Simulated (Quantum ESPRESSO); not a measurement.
# The band structure of ZrSeS

A single layer of ZrSeS with a hexagonal cell, 3.0 Å from its lowest to its highest nuclei, with a = 3.748 Å in the plane. The bands below were computed with PBE and spin–orbit coupling in Quantum ESPRESSO (a plane-wave cutoff of 1061 eV). Dots are the computed points. Zero is the top of the valence band.

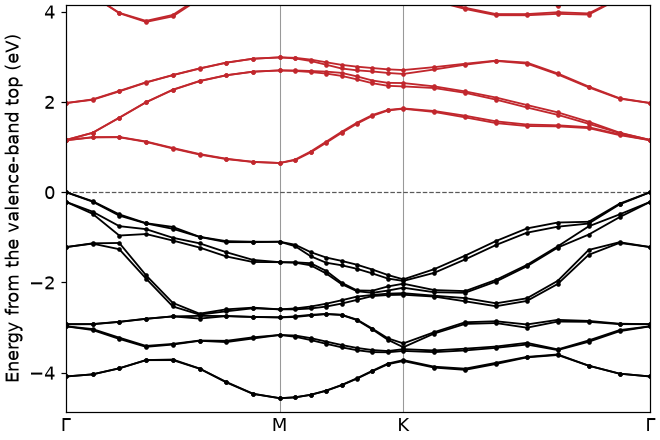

On the lines shown, the highest filled state is at Γ, the lowest empty one at M. That makes an indirect gap of 0.64 eV. Vertical transitions start at 1.15 eV, at Γ. PBE as a rule gives too small a gap, so the measured one is probably larger.

| point | highest filled (eV) | lowest empty (eV) | difference (eV) |
| --- | --- | --- | --- |
| Γ | 0.00 | 1.15 | 1.15 |
| M | −1.10 | 0.64 | 1.74 |
| K | −1.93 | 1.85 | 3.78 |

Wall times in the study that this comes from, which may hold more runs than are used here (Quantum ESPRESSO's pw.x, PBE, spin-orbit, ZrSeS, 3 atoms, cutoff 78 Ry), all on 4 MPI ranks of Arm Neoverse V2, shared host:

| run | k-mesh | wall time |
| --- | --- | --- |
| SCF | 9×9×1 | 87 s |
| bands at fixed density | – | 56 s |

Each time is that of one step. Some steps read the files of earlier runs, which need not all be listed here.

[This study's Quantum ESPRESSO runs used version 7.5.]
